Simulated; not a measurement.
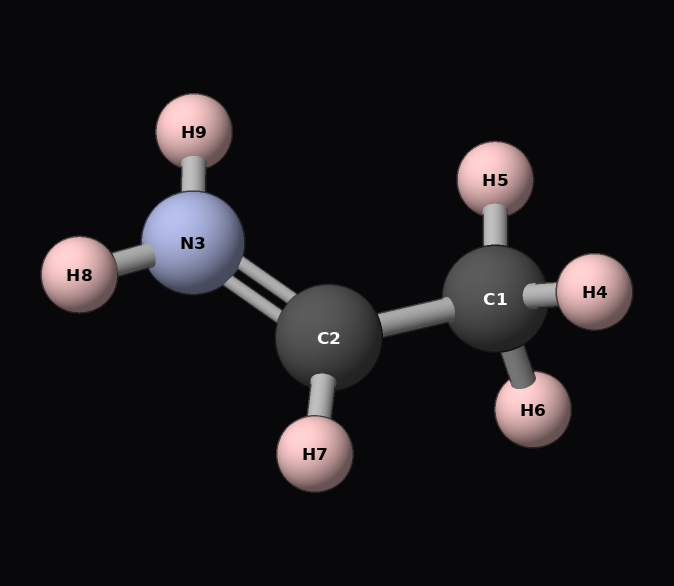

The questions are on Mulliken charges. The species has charge +1 and is a spin singlet. The geometry was computed by an optimisation with PBE0-D4/def2-TZVP. No frequency run is at hand to confirm it as a minimum. Level of theory: RKS PBE0-D4/def2-TZVP.

Question: Which atom carries the highest charge (most positive or least negative)?

Answer: H8 (0.32 e).

Question: And the lowest?

Answer: C1 (−0.35 e).

Give the Mulliken charges atom by atom.

```json
{"atom": "C1", "value (e)": "−0.35"}
{"atom": "C2", "value (e)": "0.12"}
{"atom": "N3", "value (e)": "−0.23"}
{"atom": "H4", "value (e)": "0.21"}
{"atom": "H5", "value (e)": "0.17"}
{"atom": "H6", "value (e)": "0.21"}
{"atom": "H7", "value (e)": "0.22"}
{"atom": "H8", "value (e)": "0.32"}
{"atom": "H9", "value (e)": "0.31"}
```

Mulliken values depend strongly on the basis set and can even reverse the polarity of a bond.

The PBE0-D4/def2-TZVP relaxation behind this (9 atoms in its input) took 11 s on 2 threads of Arm Neoverse V1. Launch command: `dft run in.yaml --threads 2 --pin off --events-out ev --progress --plain --max-ram 4352MiB`. The host was shared, and the program was a development build.
